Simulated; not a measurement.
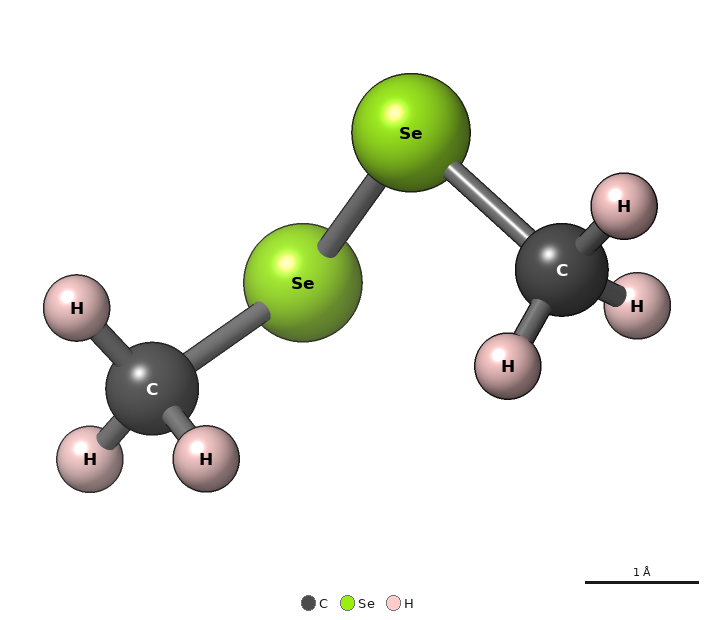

Starting geometry of the run.

Input:

```yaml
crystal:
  periodic: [false, false, false]
  atoms:
    - {symbol: C, position_ang: [-1.987814, 0.193462, 0.003856]}
    - {symbol: Se, position_ang: [-0.624713, 1.588005, 0.040504]}
    - {symbol: Se, position_ang: [1.023662, 0.540027, 1.270054]}
    - {symbol: C, position_ang: [1.964759, -0.425624, -0.139199]}
    - {symbol: H, position_ang: [-2.268715, -0.073353, 1.019941]}
    - {symbol: H, position_ang: [-1.624805, -0.676985, -0.538309]}
    - {symbol: H, position_ang: [-2.845474, 0.619623, -0.519442]}
    - {symbol: H, position_ang: [1.312619, -1.171964, -0.587624]}
    - {symbol: H, position_ang: [2.810217, -0.919768, 0.342525]}
    - {symbol: H, position_ang: [2.323365, 0.275278, -0.889307]}
basis:
  gaussian: {orbitals: "6-31G*"}
hamiltonian: {xc: {name: revPBE}}
md: {timestep: 0.5 fs, n_steps: 50, ensemble: nvt_langevin, temperature: 1000, initial_velocities: maxwell_boltzmann, friction: 0.01, seed: 835}
```

It was started with:

```sh
dft run in.yaml --threads 4 --pin off --events-out ev --progress --plain --max-ram 10444MiB
```

Result (its end):

```
mean field -132843.90266731 eV, -4881.9233781924 hartree, gradient 1.2e-5 eV, S^2 0.000000; 0 other end points of the search recorded, 0 dependent functions left out
the calculation of the forces begins
reference -132843.90270279 eV, -4881.9233794962 hartree; 43, 43 occupied and 69, 69 virtual orbitals, 1342 factors
1342 factors; their error is unknown
mean field -132843.90266731 eV, -4881.9233781924 hartree, gradient 1.2e-5 eV, S^2 0.000000; 1 other end points of the search recorded, 0 dependent functions left out
the calculation of the forces begins
reference -132843.90270279 eV, -4881.9233794962 hartree; 43, 43 occupied and 69, 69 virtual orbitals, 1342 factors
md step    50: t =    25.00 fs  T =   472.2 K  F+E_penalty+E_count = -132843.90266731 eV  E_kin = 0.610364 eV  (49 SCF iters)
Total energy: -132843.90270279 eV, -4881.9233794962 hartree
Atom 0 at    -1.894012     0.104270    -0.225986 Å, force     0.160567    -0.817396    -1.979306 eV/Å
Atom 1 at    -0.628817     1.627108     0.061704 Å, force     0.192175    -0.527639     0.028767 eV/Å
Atom 2 at     1.047082     0.522511     1.316145 Å, force     0.208814    -0.594936    -0.505796 eV/Å
Atom 3 at     2.109846    -0.567046    -0.109926 Å, force    -1.650740     2.018896    -2.797789 eV/Å
Atom 4 at    -2.449601    -0.140393     0.679708 Å, force    -0.157273     0.012339     0.223835 eV/Å
Atom 5 at    -1.357936    -0.852365    -0.635748 Å, force    -0.707106     1.627680     0.686692 eV/Å
Atom 6 at    -2.586266     0.485516    -1.059027 Å, force     0.584174    -0.500269     1.014247 eV/Å
Atom 7 at     1.658450    -1.555472    -0.442803 Å, force     0.547709     0.728222     1.003485 eV/Å
Atom 8 at     3.121722    -0.555456     0.315750 Å, force     0.087416    -0.360258    -0.368861 eV/Å
Atom 9 at     2.000799     0.130645    -1.147059 Å, force     0.734264    -1.586638     2.694727 eV/Å
Dipole moment:    -0.058651    -0.343334    -0.261101 e Å
```

Self-consistency was reached.

The run behind this (10 atoms in its input) took 47 s on 4 threads of Intel Xeon Platinum 8488C. The host was shared with other jobs. The program was a development build.
